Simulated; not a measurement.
ZnH$_{2}$OCl: several calculations on one system

Part 1: Relaxation

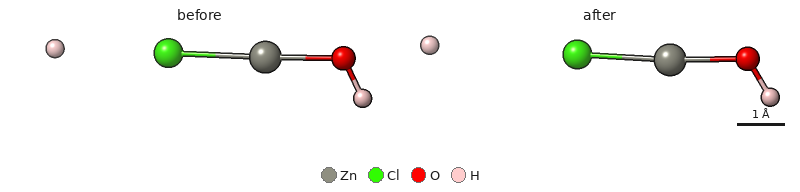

The structure of ZnH₂OCl (multiplicity 2) before (left) and after (right) a relaxation, at one scale.

A ball-and-stick model, seen at a tilt.

The run was meant to prepare an end point of a later path (reaction) calculation, from a guessed geometry; whether the relaxed structure still is that end point isn't judged here.

The calculation used UKS PBE0-D4/def2-SVP.

The input:
```yaml
crystal:
  periodic: [false, false, false]
  atoms:
    - { symbol: Zn, position_ang: [0.010614, -0.038231, -0.064621] }
    - { symbol: Cl, position_ang: [0.0018, -0.006482, 2.13155] }
    - { symbol: O, position_ang: [0.005212, -0.018775, -1.838204] }
    - { symbol: H, position_ang: [0.244497, -0.880649, -2.198908] }
    - { symbol: H, position_ang: [-0.007423, 0.026737, 4.703082] }
magnetization:
  spin_polarized: true
  initial_magnetization: 1
basis:
  gaussian: { orbitals: def2-SVP }
hamiltonian:
  xc: pbe0
  dispersion: d4
relax:
  f_tol: 0.03
  max_steps: 50
```

Command:
```bash
dft run input.yaml --threads 2 --pin off --max-ram 3072MiB --backend cpu --events-out ev --progress --plain --runs-dir out
```

**What changed between the two?**

The energy falls by 2.22 kcal/mol in 7 geometry steps. The largest force component goes from 1.3 to 0.0076 eV/Å. The largest move after the best rigid fit is that of H5, 0.57 Å. By element the largest moves are H 0.57 Å, Cl 0.20 Å, Zn 0.12 Å, O 0.09 Å. Among the contacts that change: Zn1–Cl2 2.196 → 2.099 Å, Zn1–O3 1.774 → 1.767 Å. Bond angles that change, for instance: Zn1–O3–H4 111.3° → 115.2°, Cl2–Zn1–O3 178.5° → 175.9°. Cost: 18 s on 2 threads of Arm Neoverse V2, on a shared host, peak memory 0.2 GiB.

Limits of the set-up: the start holds two separate molecules, 2.6 Å apart at their closest, whose relative position is a soft coordinate.

Part 2: Relaxation

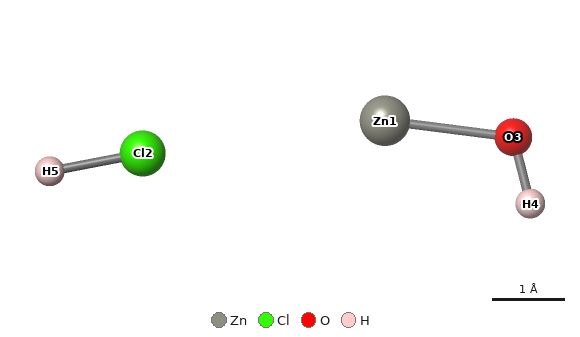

Starting structure of ZnH₂OCl (multiplicity 2). The picture is a ball-and-stick view, seen face on.

The run was meant to prepare an end point of a later path (reaction) calculation, from a guessed geometry; whether the relaxed structure still is that end point isn't judged here.

Level of theory: UKS PBE0-D4/def2-SVP.

Input file:
```yaml
crystal:
  periodic: [false, false, false]
  atoms:
    - { symbol: Zn, position_ang: [-0.068638, 0.247227, -0.345823] }
    - { symbol: Cl, position_ang: [-0.015467, 0.055711, 3.087651] }
    - { symbol: O, position_ang: [0.029822, -0.107414, -2.127376] }
    - { symbol: H, position_ang: [0.28422, -1.023728, -2.291907] }
    - { symbol: H, position_ang: [0.024764, -0.089196, 4.410355] }
magnetization:
  spin_polarized: true
  initial_magnetization: 1
basis:
  gaussian: { orbitals: def2-SVP }
hamiltonian:
  xc: pbe0
  dispersion: d4
relax:
  f_tol: 0.03
  max_steps: 50
output:
  orbitals: {}
```

Command:
```bash
dft run input.yaml --threads 2 --pin off --max-ram 3072MiB --backend cpu --events-out ev --progress --plain --runs-dir out
```

Question: What does the optimiser find from here?

Answer: The energy falls by 1.835 eV in 43 accepted moves (47 points after the start). Largest force component: 1.1 eV/Å at the start, 0.019 eV/Å at the end. The line search rejected the trial steps at points 8, 25, 29, 42 of the run, counted from 0. The forces were under the threshold at step 4 (counted from 0), but the run went on from there. The atom that moves furthest after the best rigid fit is H5 (3.78 Å). Largest moves by element: H 3.78 Å, O 2.05 Å, Zn 1.37 Å, Cl 0.81 Å. Some distances before and after: O3–H5 6.538 → 0.978 Å, Zn1–Cl2 3.439 → 2.238 Å, Cl2–H5 1.331 → 2.318 Å, Zn1–O3 1.819 → 2.200 Å. New bonds form, among them: O3–H5 (6.54 → 0.98 Å), Zn1–Cl2 (3.44 → 2.24 Å). Bonds break, among them: Cl2–H5 (1.33 → 2.32 Å). Bond angles that change, for instance: Zn1–O3–H4 111.5° → 120.2°.

The structure at the end:

```xyz
5

Zn   -0.6188    1.2440    0.4250
Cl   -0.4568    0.3416    2.4670
O     0.5771   -0.4959   -0.1922
H     0.1720   -1.2073   -0.7046
H     0.5812   -0.7999    0.7377
```

The end point in the same view:

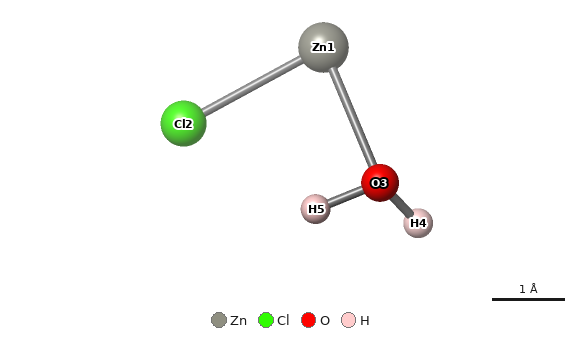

Limits of the set-up: the start holds two separate molecules, 3.4 Å apart at their closest, whose relative position is a soft coordinate.

Part 3: Path

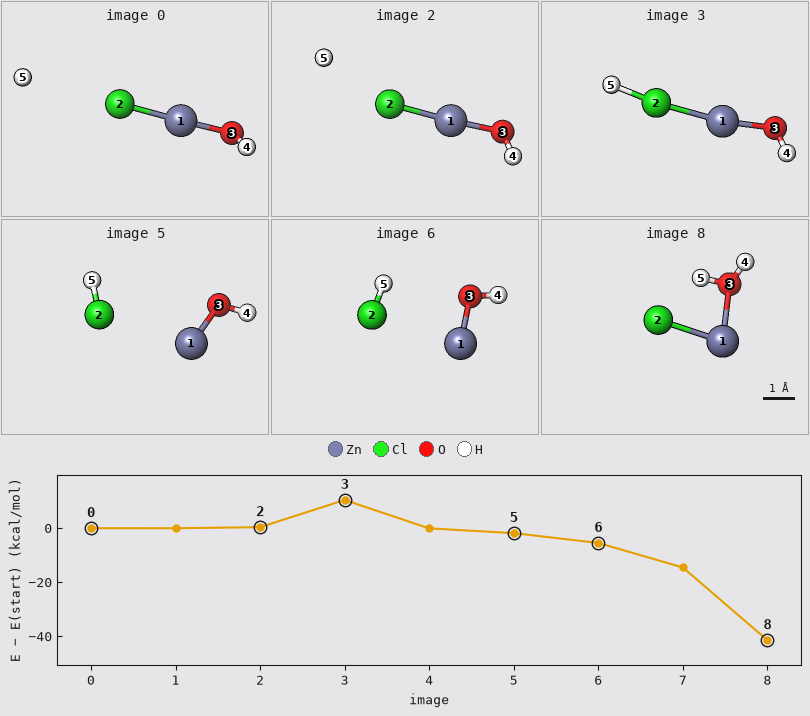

NEB run on ZnH2OCl (multiplicity 2), made up at the start of ZnHOCl and H. Images are numbered from 0 (start) to 8 (end). Style: ball-and-stick. Shown from a free direction.

All numbers below come from an electronic-structure code, UKS PBE0-D4/def2-SVP.

Input file:
```yaml
crystal:
  periodic: [false, false, false]
  atoms:
    - { symbol: Zn, position_ang: [0.02641, -0.095126, -0.165985] }
    - { symbol: Cl, position_ang: [0.008314, -0.029946, 1.932153] }
    - { symbol: O, position_ang: [0.007791, -0.028065, -1.931129] }
    - { symbol: H, position_ang: [0.236292, -0.851095, -2.374442] }
    - { symbol: H, position_ang: [-0.024107, 0.086832, 5.272301] }
magnetization:
  spin_polarized: true
  initial_magnetization: 1
basis:
  gaussian: { orbitals: def2-SVP }
hamiltonian:
  xc: pbe0
  dispersion: d4
neb:
  order_check: false
  images: 7
  f_tol: 0.03
  max_iterations: 60
  final_atoms:
    - { symbol: Zn, position_ang: [-0.83077718, 1.10526331, 0.29600844] }
    - { symbol: Cl, position_ang: [-0.70251189, 0.32360965, 2.38961205] }
    - { symbol: O, position_ang: [0.68396254, -0.43169737, -0.13008372] }
    - { symbol: H, position_ang: [0.4476851, -1.22055923, -0.63461172] }
    - { symbol: H, position_ang: [0.65634142, -0.69401636, 0.81197296] }
  initial_path:
    images:
      - { positions_ang: [[0.02641, -0.095126, -0.165985], [0.008314, -0.029946, 1.932153], [0.007791, -0.028065, -1.931129], [0.236292, -0.851095, -2.374442], [-0.024107, 0.086832, 5.272301]] }
      - { positions_ang: [[0.01977319, -0.07122124, -0.12444421], [0.00635724, -0.02289794, 2.07165902], [0.00569676, -0.02052169, -1.89580201], [0.24072665, -0.86706797, -2.31278464], [-0.01785384, 0.06430884, 4.99426984]] }
      - { positions_ang: [[0.01313638, -0.04731647, -0.08290342], [0.00440049, -0.01584988, 2.21116504], [0.00360252, -0.01297839, -1.86047502], [0.24516129, -0.88304094, -2.25112727], [-0.01160069, 0.04178568, 4.71623867]] }
      - { positions_ang: [[0.00649958, -0.02341171, -0.04136262], [0.00244373, -0.00880181, 2.35067106], [0.00150828, -0.00543508, -1.82514803], [0.24959594, -0.89901391, -2.18946991], [-0.00534753, 0.01926252, 4.43820751]] }
      - { positions_ang: [[-0.00013723, 0.00049305, 0.00017817], [0.00048698, -0.00175375, 2.49017708], [-0.00058596, 0.00210822, -1.78982105], [0.25403059, -0.91498688, -2.12781255], [0.00090562, -0.00326064, 4.16017634]] }
      - { positions_ang: [[-0.20779722, 0.27668562, 0.07413574], [-0.17526274, 0.0795871, 2.46503582], [0.17055117, -0.10634318, -1.37488671], [0.30244422, -0.99137997, -1.75451234], [0.16476457, -0.17594957, 3.3231255]] }
      - { positions_ang: [[-0.4154572, 0.55287818, 0.1480933], [-0.35101246, 0.16092795, 2.43989456], [0.34168829, -0.21479457, -0.95995238], [0.35085784, -1.06777306, -1.38121213], [0.32862352, -0.3486385, 2.48607465]] }
      - { positions_ang: [[-0.62311719, 0.82907075, 0.22205087], [-0.52676217, 0.2422688, 2.4147533], [0.51282542, -0.32324597, -0.54501805], [0.39927147, -1.14416615, -1.00791193], [0.49248247, -0.52132743, 1.64902381]] }
      - { positions_ang: [[-0.83077718, 1.10526331, 0.29600844], [-0.70251189, 0.32360965, 2.38961205], [0.68396254, -0.43169737, -0.13008372], [0.4476851, -1.22055923, -0.63461172], [0.65634142, -0.69401636, 0.81197296]] }
```

Run as
```bash
dft run input.yaml --threads 2 --pin off --max-ram 3072MiB --backend cpu --events-out ev --progress --plain --runs-dir out
```

Q: What happens along the path, and what is the barrier?

A: Forming: O3–H5 (7.20 → 5.62 at the top → 0.98 Å). Forward barrier 10.4 kcal/mol, backward barrier 51.8 kcal/mol, with image 3 at the top; the reaction energy is −41.4 kcal/mol. The band is converged.

Limits of the set-up: the start holds two separate molecules, 3.3 Å apart at their closest, whose relative position is a soft coordinate.

The run took 5.8 min on 2 threads of Arm Neoverse V2 (shared host), peak memory 0.2 GiB.
